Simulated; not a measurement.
**MoF: what a guessed cell relaxes into**

The task: take a trial cell of MoF to zero force and stress.

Method: DFT PBE, scalar-relativistic, plane waves, PAW.

2 further runs of the same task are left out: 1 that didn't finish, 1 set aside as unsound or not needed.

## Step 1: The system as given

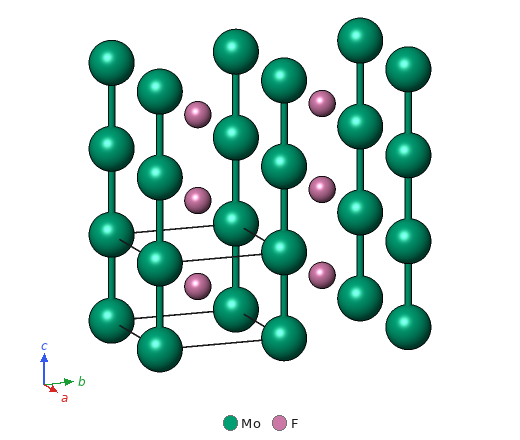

The starting structure, seen slightly off an axis (molybdenum teal, fluorine pink). 1×2×3 cells are drawn. Atoms on the faces are drawn again on the opposite ones.

Structure file:

```
CELL_PARAMETERS angstrom
3.59251 0.00000 0.00000
0.00000 3.59251 0.00000
0.00000 0.00000 2.38002
ATOMIC_POSITIONS crystal
Mo 0.00000 0.00000 0.00000
F 0.50000 0.50000 0.50000
```

The cell is invented: random cell by space group and Wyckoff sites (P4/mmm, No. 123). Its size is a rough estimate.

## Step 2: Probe: one point on a coarse mesh

input.yaml reads:

```yaml
crystal:
  lattice:
    - [3.59251135, 0.0, 0.0]
    - [0.0, 3.59251135, 0.0]
    - [0.0, 0.0, 2.38001526]
  atoms:
    - { symbol: Mo, position: [0.0, 0.0, 0.0], spin: 1.0 }
    - { symbol: F, position: [0.5, 0.5, 0.5] }
basis:
  ecutwfc: 420
kpoints:
  mp_grid: { grid: [6, 6, 8] }
hamiltonian:
  xc: pbe
scf:
  occupations: { method: gaussian, width: 0.1 }
  lower_state_search: "off"
output:
  forces: true
  stress: true
  eigenvalues: true
  populations: true
magnetization:
  spin_polarized: true
```

Run with:

```
dft run input.yaml --threads 1 --pin off --max-ram 2560MiB --backend cpu --events-out ev --progress --plain --runs-dir out
```

The program printed, cut to the lines that bear on the results:

```text
[...]
SCF converged after 17 iterations
Magnetization: 1.2357 μB (11.1178 up, 9.8822 down)
Absolute magnetization: 1.2364 μB (∫|ρ↑−ρ↓|, with the PAW one-centre terms)
Spin contamination: 0.0029 ħ² per cell (⟨S²⟩ above its minimum at these occupations)
Per-site moments (μB) at R_I (Å): [(0.8143467170664189, 0.9817562947499999), (0.03108717811549784, 0.9817562947499999)]
Free energy (F): -5760.610768 eV
[...]
E sigma→0 (E₀):  -5760.607174 eV
Entropy (-TS):   -0.007189 eV (-3.594 meV/atom)
Fermi energy:    11.643627 eV
[...]
--- Forces (eV/Å), atoms counted from 1 ---
  atom   1  Mo    -0.00000000     0.00000000     0.00000000
  atom   2  F      0.00000000     0.00000000     0.00000000
[...]
--- Stress (GPa, compression-positive) ---
      -14.828741       0.000000       0.000000
        0.000000     -14.828741       0.000000
        0.000000       0.000000       2.860821
  P = ⅓ Tr σ = -8.9322 GPa (-89.322 kbar)
--- Band table (eV; the first three rows and the last of 100) ---
  k-point 0 ↑: bands = ["-50.0565", "-24.1796", "-24.1796", "-22.4319", "-11.9144", "6.5126", "6.5126", "7.0340", "8.7215", "8.9889", "9.3177", "11.2021", "14.8207", "14.8207", "22.0386"]
[...]
--- Löwdin populations: 2 sites ---
  site symbol       q [e]    m [muB]
     0     Mo     13.3961     1.1933
     1      F      7.5302     0.0324
  spilling = 0.003509 (of n_electrons = 21.000000)
```

It took 12 s on 1 thread of Intel Xeon at 2.50GHz (Skylake/Cascade Lake), shared host; peak memory 0.33 GiB.

Per atom:

```tsv
atom	moment in the atom's sphere (μB)	Löwdin electrons
Mo1	0.81	13.40
F2	0.03	7.53
```

Read-out: pressure -8.9 GPa, largest force 0.00 eV/Å, gap on this mesh none (metal). A cheap, loose relaxation comes first.

## Step 3: A loose first relaxation

Edit input.yaml of step 2 so:

```diff
@@ -24 +24,6 @@
   spin_polarized: true
+relax:
+  adjacent_minimum: "off"
+  f_tol: 0.04
+  max_steps: 70
+  cell: { stress_tol: 0.4 }
```

Run with:

```
dft run input.yaml --threads 1 --pin off --max-ram 2560MiB --backend cpu --events-out ev --progress --plain --runs-dir out
```

The program printed:

```text
Warning: RAYON_NUM_THREADS=1 ignored (pool sized by the plan → 1); use --threads N
Engine: dft, x86_64-unknown-linux-gnu
Pseudopotentials: kind: paw
Pseudopotential: Mo, paw, valence charge 14, recommended cutoff 420 eV (normal), Mo.paw
Pseudopotential: F, paw, valence charge 7, recommended cutoff 420 eV (normal), F.paw
Functional definition: PBE
  parameter kappa = 0.804
  parameter beta = 0.06672455060314922
  exchange = pbe_x(kappa = kappa, mu = beta*pi^2/3)
  correlation = pbe_c(beta = beta)
Crystal: 2 atoms, lattice volume = 30.717 Å³
Basis set: ecut = 420 eV, 583 PW (Γ), exchange–correlation on 50×50×32 points (8 copies of the dense FFT grid, shifted against one another)
Bands: 15, of which v1, the nominal top of the filled ones, is band 11 counted from 1 (10 counted from 0)
Symmetry: 16 space group operations
Space group: P4/mmm (ITA 123), of the structure as read, at distance tolerance 3.1e-5 Å
Magnetic group: BNS 123.339 (UNI 999), of the structure as read, at distance tolerance 3.1e-5 Å
k-points: 50 of 288
Non-local potential: Mo, projectors of the file, l = 0: 3, l = 1: 2, l = 2: 2, l = 3: 1
Non-local potential: F, projectors of the file, l = 0: 2, l = 1: 2, l = 2: 1
PAW form: soft (Blöchl's): semilocal exchange-correlation on the pseudo side does not see the compensation charge
PAW one-centre angular grid: Mo, 590 points (default); XC on 64 Gauss nodes
PAW one-centre angular grid: F, 110 points (default); XC on 64 Gauss nodes
Initial density: superposition of atomic densities (chi_scale 0.1, normalization cell, long waves kept (reshape's long-wave potential 0.02 eV rms))
Starting moments: Σ|m| = 1 μB on 1 of 2 sites
Initial wavefunctions: pseudopotential atomic-orbital guess
Functional: x = pbe(κ = 0.804, μ = 0.2195149727645171), c = pbe(β = 0.06672455060314922)
SCF iter   1: F=—  HF=-5766.573187 eV  |F-HF|=—  |Δ(HF+E_count)|=         —  Δρ=2.31e-1 (↑2.19e-1 ↓2.31e-1)  dr2=8.03e1  dr2_m=1.31e-1  M=0.623 μB ∫|m|=0.636 μB  β_m=0.30  ethr=3.10e-3  ⟨swp⟩=5.9  Hψ=8478  notcnv=0
preconditioner: auto → none  [metal: Δε(μ)=0.049 eV  Ē_g=8.388 eV  σ=0.100 eV  W_gap=0.26  n_scr=8 (ndim 8)  ℏωp=24.2 eV  f_vac=0.000  D(μ)=2.34/eV (n_scr^D=30)  sad-step TF]
SCF iter   2: F=—  HF=-5761.656988 eV  |F-HF|=—  |Δ(HF+E_count)|=    4.92e0  Δρ=8.01e-2 (↑8.01e-2 ↓7.76e-2)  dr2=4.50e0  dr2_m=1.35e-1  M=0.476 μB ∫|m|=0.476 μB  β_m=0.30  ethr=3.10e-3  ⟨swp⟩=4.0  Hψ=4301  notcnv=0  defer=34
SCF iter   3: F=—  HF=-5760.770171 eV  |F-HF|=—  |Δ(HF+E_count)|=   8.87e-1  Δρ=4.22e-2 (↑4.22e-2 ↓3.47e-2)  dr2=1.18e0  dr2_m=3.22e-2  M=0.685 μB ∫|m|=0.685 μB  β_m=0.30  ethr=3.10e-3  ⟨swp⟩=2.1  Hψ=3372  notcnv=0  defer=34
SCF iter   4: F=—  HF=-5760.584054 eV  |F-HF|=—  |Δ(HF+E_count)|=   1.86e-1  Δρ=1.47e-2 (↑1.47e-2 ↓1.07e-2)  dr2=1.22e-1  dr2_m=1.18e-2  M=0.784 μB ∫|m|=0.784 μB  β_m=1.00  ethr=3.10e-3  ⟨swp⟩=2.2  Hψ=2965  notcnv=0  defer=29
SCF iter   5: F=—  HF=-5760.592890 eV  |F-HF|=—  |Δ(HF+E_count)|=   8.84e-3  Δρ=6.21e-3 (↑6.21e-3 ↓5.36e-3)  dr2=9.34e-3  dr2_m=3.82e-3  M=0.896 μB ∫|m|=0.896 μB  β_m=1.00  ethr=5.83e-4  ⟨swp⟩=2.6  Hψ=2699  notcnv=0  defer=24
SCF iter   6: F=—  HF=-5760.603131 eV  |F-HF|=—  |Δ(HF+E_count)|=   1.02e-2  Δρ=6.20e-3 (↑6.20e-3 ↓4.44e-3)  dr2=1.28e-2  dr2_m=4.10e-3  M=1.012 μB ∫|m|=1.012 μB  β_m=1.00  ethr=4.45e-5  ⟨swp⟩=2.4  Hψ=3055  notcnv=0  defer=22
SCF iter   7: F=—  HF=-5760.604410 eV  |F-HF|=—  |Δ(HF+E_count)|=   1.28e-3  Δρ=3.28e-3 (↑3.28e-3 ↓2.34e-3)  dr2=3.94e-4  dr2_m=2.10e-3  M=1.096 μB ∫|m|=1.097 μB  β_m=1.00  ethr=4.45e-5  ⟨swp⟩=2.3  Hψ=2328  notcnv=0  defer=22
SCF iter   8: F=—  HF=-5760.607068 eV  |F-HF|=—  |Δ(HF+E_count)|=   2.66e-3  Δρ=2.05e-3 (↑1.59e-3 ↓2.05e-3)  dr2=1.16e-4  dr2_m=9.10e-4  M=1.154 μB ∫|m|=1.155 μB  β_m=1.00  ethr=1.88e-6  ⟨swp⟩=2.0  Hψ=2617  notcnv=0  defer=22
SCF iter   9: F=—  HF=-5760.608684 eV  |F-HF|=—  |Δ(HF+E_count)|=   1.62e-3  Δρ=1.28e-3 (↑1.28e-3 ↓1.12e-3)  dr2=9.17e-5  dr2_m=3.86e-4  M=1.190 μB ∫|m|=1.190 μB  β_m=0.30  ethr=5.52e-7  ⟨swp⟩=2.0  Hψ=2613  notcnv=0  defer=22
Mixer restart at iter 9: flushing history
spin-set hold released at iteration 9 (site moments contracting): the magnetisation degrees of freedom join the quasi-Newton model from the next iteration; the mixer history was flushed
SCF iter  10: F=—  HF=-5760.609551 eV  |F-HF|=—  |Δ(HF+E_count)|=   8.67e-4  Δρ=1.09e-3 (↑1.08e-3 ↓1.09e-3)  dr2=2.59e-5  dr2_m=3.22e-4  M=1.198 μB ∫|m|=1.199 μB  β_m=0.65  ethr=4.36e-7  ⟨swp⟩=2.4  Hψ=2162  notcnv=0  defer=20
SCF iter  11: F=—  HF=-5760.611215 eV  |F-HF|=—  |Δ(HF+E_count)|=   1.66e-3  Δρ=1.57e-3 (↑1.57e-3 ↓1.41e-3)  dr2=2.15e-3  dr2_m=9.72e-5  M=1.221 μB ∫|m|=1.222 μB  β_m=0.26  ethr=1.23e-7  ⟨swp⟩=2.9  Hψ=2859  notcnv=0  defer=20  recentre
SCF iter  12: F=—  HF=-5760.610595 eV  |F-HF|=—  |Δ(HF+E_count)|=   6.19e-4  Δρ=7.11e-4 (↑6.90e-4 ↓7.11e-4)  dr2=8.67e-6  dr2_m=1.34e-4  M=1.216 μB ∫|m|=1.217 μB  β_m=0.58  ethr=1.23e-7  ⟨swp⟩=2.6  Hψ=2795  notcnv=0  defer=20
SCF iter  13: F=—  HF=-5760.610902 eV  |F-HF|=—  |Δ(HF+E_count)|=   3.07e-4  Δρ=7.48e-5 (↑7.48e-5 ↓3.30e-5)  dr2=2.85e-6  dr2_m=3.44e-7  M=1.235 μB ∫|m|=1.236 μB  β_m=0.52  ethr=4.13e-8  ⟨swp⟩=2.3  Hψ=2900  notcnv=0  defer=20
SCF iter  14: F=—  HF=-5760.610767 eV  |F-HF|=—  |Δ(HF+E_count)|=   1.35e-4  Δρ=3.33e-5 (↑2.79e-5 ↓3.33e-5)  dr2=9.79e-8  dr2_m=2.10e-7  M=1.235 μB ∫|m|=1.236 μB  β_m=0.55  ethr=4.76e-10  ⟨swp⟩=4.8  Hψ=8267  notcnv=0
iter 15 did not close the SCF: its close was put off for a magnetic moment that had not settled (scf_convergence_deferred on its scf_iter line)
SCF iter  15: F=-5760.610768 eV  HF=-5760.610768 eV  |F-HF|=1.06e-7  |Δ(HF+E_count)|=   4.16e-7  Δρ=1.71e-5 (↑1.57e-5 ↓1.71e-5)  dr2=1.53e-8  dr2_m=6.47e-8  M=1.235 μB ∫|m|=1.236 μB  β_m=0.78  ethr=4.66e-10  ⟨swp⟩=5.0  Hψ=6269  notcnv=0
iter 16 did not close the SCF: its close was put off for a magnetic moment that had not settled (scf_convergence_deferred on its scf_iter line)
SCF iter  16: F=-5760.610768 eV  HF=-5760.610768 eV  |F-HF|=5.51e-10  |Δ(HF+E_count)|=   1.76e-7  Δρ=2.50e-6 (↑2.50e-6 ↓2.48e-6)  dr2=9.28e-10  dr2_m=1.44e-9  M=1.236 μB ∫|m|=1.236 μB  β_m=0.76  ethr=7.28e-11  ⟨swp⟩=2.2  Hψ=5248  notcnv=0
SCF iter  17: F=-5760.610768 eV  HF=-5760.610768 eV  |F-HF|=1.06e-10  |Δ(HF+E_count)|=   1.36e-9  Δρ=7.40e-7 (↑7.04e-7 ↓7.40e-7)  dr2=4.64e-11  dr2_m=1.22e-10  M=1.236 μB ∫|m|=1.236 μB  ethr=4.42e-12  ⟨swp⟩=1.0  Hψ=4321  notcnv=0
SCF 1 converged in 17 iterations: F = -5760.610768 eV  dr2 = 4.64e-11
relax step   1: F+E_penalty+E_count = -5760.61076778 eV  Δ(F+E_penalty+E_count) = +0.000e0 eV  max|allowed force component| = 2.623e-29 eV/Å  Δτ_max = 0.0000 Å  P = -8.932 GPa  Ω = 30.717 Å³  (17 SCF iters, dr2 threshold 1.00e-7 eV, accepted)
[... from here on, the SCF cycles and remarks between the steps are left out ...]
relax step   2: F+E_penalty+E_count = -5760.86483361 eV  Δ(F+E_penalty+E_count) = -2.541e-1 eV  max|allowed force component| = 5.128e-30 eV/Å  Δτ_max = 0.0000 Å  P = -4.950 GPa  Ω = 27.946 Å³  energy of the carried Pulay correction = +7.662e-3 eV  (13 SCF iters, dr2 threshold 2.00e-7 eV, accepted)
relax step   3: F+E_penalty+E_count = -5761.02575636 eV  Δ(F+E_penalty+E_count) = -1.609e-1 eV  max|allowed force component| = 1.578e-30 eV/Å  Δτ_max = 0.0000 Å  P = +1.392 GPa  Ω = 25.816 Å³  energy of the carried Pulay correction = +1.394e-2 eV  (14 SCF iters, dr2 threshold 2.00e-7 eV, accepted)
relax step   4: F+E_penalty+E_count = -5761.02058243 eV  Δ(F+E_penalty+E_count) = +5.174e-3 eV  max|allowed force component| = 7.100e-30 eV/Å  Δτ_max = 0.0000 Å  P = -1.502 GPa  Ω = 26.029 Å³  energy of the carried Pulay correction = +1.307e-2 eV  (11 SCF iters, dr2 threshold 2.00e-7 eV, rejected (line search))
relax step   5: F+E_penalty+E_count = -5761.03215837 eV  Δ(F+E_penalty+E_count) = -6.402e-3 eV  max|allowed force component| = 1.982e-29 eV/Å  Δτ_max = 0.0000 Å  P = -0.171 GPa  Ω = 25.941 Å³  energy of the carried Pulay correction = +1.345e-2 eV  (11 SCF iters, accepted)
relax step   6: F+E_penalty+E_count = -5761.03228474 eV  Δ(F+E_penalty+E_count) = -1.264e-4 eV  max|allowed force component| = 1.578e-30 eV/Å  Δτ_max = 0.0000 Å  P = +0.023 GPa  Ω = 25.915 Å³  energy of the carried Pulay correction = +1.354e-2 eV  (8 SCF iters, dr2 threshold 2.00e-7 eV, accepted)
relax step   7: F+E_penalty+E_count = -5761.03021894 eV  Δ(F+E_penalty+E_count) = +2.066e-3 eV  max|allowed force component| = 0.000e0 eV/Å  Δτ_max = 0.0000 Å  P = -0.236 GPa  Ω = 25.915 Å³  stress off target by 4.05e-1 GPa  SCF on the basis re-selected at this cell (its energy is not comparable with the rows above)  (6 SCF iters)
relax step   8: F+E_penalty+E_count = -5761.03049656 eV  Δ(F+E_penalty+E_count) = -2.776e-4 eV  max|allowed force component| = 1.420e-29 eV/Å  Δτ_max = 0.0000 Å  P = +0.097 GPa  Ω = 25.845 Å³  energy of the carried Pulay correction = +2.013e-4 eV  (9 SCF iters, dr2 threshold 2.00e-7 eV, accepted)
relax step   9: F+E_penalty+E_count = -5761.03027533 eV  Δ(F+E_penalty+E_count) = +2.212e-4 eV  max|allowed force component| = 1.420e-29 eV/Å  Δτ_max = 0.0000 Å  P = +0.082 GPa  Ω = 25.845 Å³  stress off target by 1.15e-1 GPa  SCF on the basis re-selected at this cell (its energy is not comparable with the rows above)  (4 SCF iters)
basis re-selected at this cell: Δ(F+E_penalty+E_count) = +2.212e-4 eV, ΔP = -0.015 GPa vs the last step (what re-selecting the basis moved, of the pressure what is left beyond the Pulay correction that the steps carried, after the strain that the cell walked since its last selection, with what the two solves' SCF thresholds leave and, on support functions, any second-order correction that the steps lacked; it is no measure of the basis error at this ecutwfc). This SCF's stress stands 1.15e-1 GPa from its target on what of the cell is left free (relax.cell.stress_tol is 4.00e-1 GPa) and its largest allowed force component is 1.42e-29 eV/Å (relax.f_tol is 4.00e-2 eV/Å): within both
SCF converged after 4 iterations
Magnetization: 0.0000 μB (10.5000 up, 10.5000 down)
Absolute magnetization: 0.0000 μB (∫|ρ↑−ρ↓|, with the PAW one-centre terms)
Spin contamination: 0.0000 ħ² per cell (⟨S²⟩ above its minimum at these occupations)
Per-site moments (μB) at R_I (Å): [(2.228118876476725e-6, 1.0275300405963141), (1.2203883862610417e-7, 1.0275300405963141)]
Free energy (F): -5761.030275 eV
Harris-Foulkes:  -5761.030275 eV  (|F-HF|=5.46e-12)
Internal energy: -5761.021045 eV  (E = F + TS)
E sigma→0 (E₀):  -5761.025660 eV
Entropy (-TS):   -0.009230 eV (-4.615 meV/atom)
Fermi energy:    15.114590 eV
--- Per-component energies (eV) ---
  E_band       = -114.002885
  E_kinetic    = 647.728103
  E_local      = -1363.377669  (includes V_loc(G=0)·N_el)
  E_nonlocal   = 219.827464
  E_hartree    = 460.428086
  E_xc         = -261.079890
  E_vxc        = -328.340638  (∫ρ·V_xc dr)
  E_paw        = -3402.313708  (= ΣΔE_a)
  E_vpaw       = -210.698653  (= ΣTr[D̂ρ^β])
  E_aug_tail   = 0.002130  (compensation charges beyond the density's cutoff)
  E_ewald      = -2062.235562
  E_smearing   = -0.009230  (= −TS)
  E_closure    = 0.000000  (closes the sum)
  Σ components = -5761.030275   (vs F -5761.030275, Δ=0.00e0)
--- Forces (eV/Å), atoms counted from 1 ---
  atom   1  Mo     0.00000000    -0.00000000     0.00000000
  atom   2  F     -0.00000000     0.00000000     0.00000000
  max |Σ_I F_I| component: 2.21e-29 eV/Å
--- Stress (GPa, compression-positive) ---
        0.114764      -0.000000      -0.000000
       -0.000000       0.114764       0.000000
       -0.000000       0.000000       0.017057
  P = ⅓ Tr σ = 0.0822 GPa (0.822 kbar)
--- Band table (eV; the first three rows and the last of 100) ---
  k-point 0 ↑: bands = ["-46.1811", "-20.2338", "-20.2338", "-19.0289", "-10.1240", "8.6837", "8.6837", "10.2927", "11.1146", "11.9104", "13.0952", "15.6354", "18.0759", "18.0759", "28.4793"]
  k-point 1 ↑: bands = ["-46.1386", "-20.1997", "-20.1997", "-19.3499", "-10.0264", "8.6952", "8.6952", "9.4818", "12.1134", "12.1159", "13.8093", "15.7516", "17.2940", "17.2940", "29.1849"]
  k-point 2 ↑: bands = ["-46.0345", "-20.1164", "-20.1164", "-20.0839", "-9.7868", "8.1074", "8.6957", "8.6957", "12.6631", "14.5550", "15.2711", "15.8808", "15.8808", "16.0458", "27.9754"]
  k-point 49 ↓: bands = ["-45.8555", "-20.9714", "-20.1578", "-20.1578", "-9.3477", "6.9156", "7.2605", "7.2605", "14.4877", "14.4877", "16.3734", "17.3351", "19.6662", "22.3990", "22.3990"]
--- Relaxed structure (7 steps of the walk, 6 accepted, 2 SCFs on fresh bases) ---
  F+E_penalty+E_count = -5761.03027533 eV   max|allowed force component| = 1.420e-29 eV/Å   (the final SCF, on the basis selected at the relaxed cell)
  cell:  # Å, volume = 25.8451 Å³
    - [3.221097133185934, -1.7121756796754047e-33, 0.0]
    - [-1.93310157382707e-33, 3.2210971331859337, 0.0]
    - [0.0, 0.0, 2.490981916597125]
  atoms:
    - { symbol: Mo, position: [-3.126461527284237e-36, -5.235309726483286e-37, 0.0] }
    - { symbol: F, position: [0.49999999999999994, 0.5000000000000001, 0.49999999999999994] }
--- Löwdin populations: 2 sites ---
  site symbol       q [e]    m [muB]
     0     Mo     13.4470     0.0000
     1      F      7.4887     0.0000
  spilling = 0.003063 (of n_electrons = 21.000000)
```

Run time: 72 s. Hardware: 1 thread of Intel Xeon at 2.50GHz (Skylake/Cascade Lake), shared host; peak memory 0.34 GiB.

Step by step:

| step | E - E(step 1) (eV/cell) | largest force component (eV/Å) | pressure (GPa) | volume (Å³) |
| --- | --- | --- | --- | --- |
| 1 | 0.0000 | 0.0000 | -8.93 | 30.72 |
| 2 | -0.2541 | 0.0000 | -4.95 | 27.95 |
| 3 | -0.4150 | 0.0000 | 1.39 | 25.82 |
| 4 | -0.4098 | 0.0000 | -1.50 | 26.03 |
| 5 | -0.4214 | 0.0000 | -0.17 | 25.94 |
| 6 | -0.4215 | 0.0000 | 0.02 | 25.92 |
| 7 | -0.4195 | 0.0000 | -0.24 | 25.92 |
| 8 | -0.4197 | 0.0000 | 0.10 | 25.85 |
| 9 | -0.4195 | 0.0000 | 0.08 | 25.85 |

Step 1 is the start. Steps 7, 9 each repeat the geometry before them on a plane-wave basis chosen anew, so the energy can jump there without any move. Step 4 was tried and not accepted.

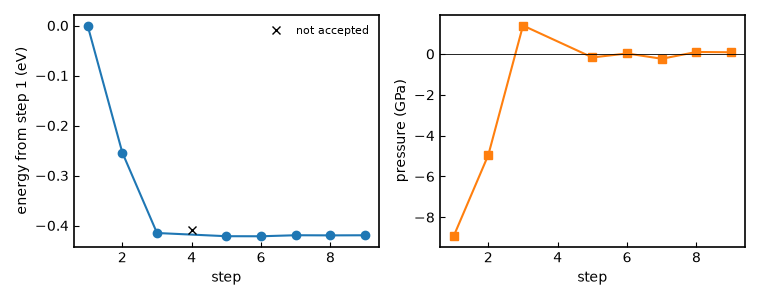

Energy and pressure along the relaxation.

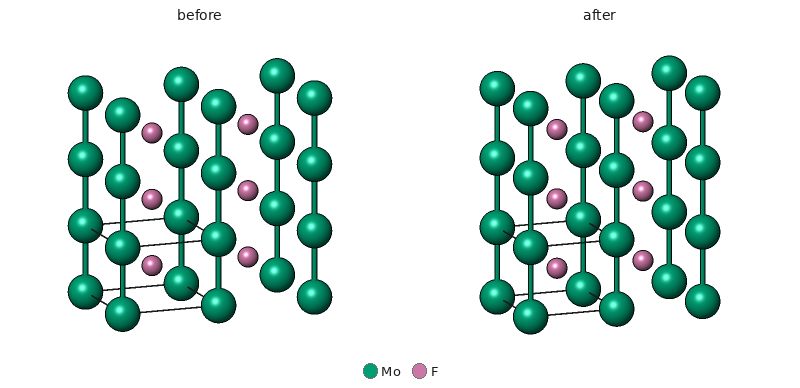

The structure before (left) and after (right) the relaxation, drawn at the same scale.

|  | before | after | change |
| --- | --- | --- | --- |
| a (Å) | 3.593 | 3.221 | -10.3 % |
| b (Å) | 3.593 | 3.221 | -10.3 % |
| c (Å) | 2.380 | 2.491 | +4.7 % |
| volume (Å³/atom) | 15.36 | 12.92 | -15.9 % |
| shortest distance (Å) | 2.380 | 2.491 | +4.7 % |
| space group (0.01 Å) | P4/mmm | P4/mmm | same |

The run keeps the 16 symmetry operations of the start, so it could not have lowered the symmetry.

Per atom:

```tsv
atom	Löwdin electrons
Mo1	13.45
F2	7.49
```

(Part 1 of 4 ends here.)
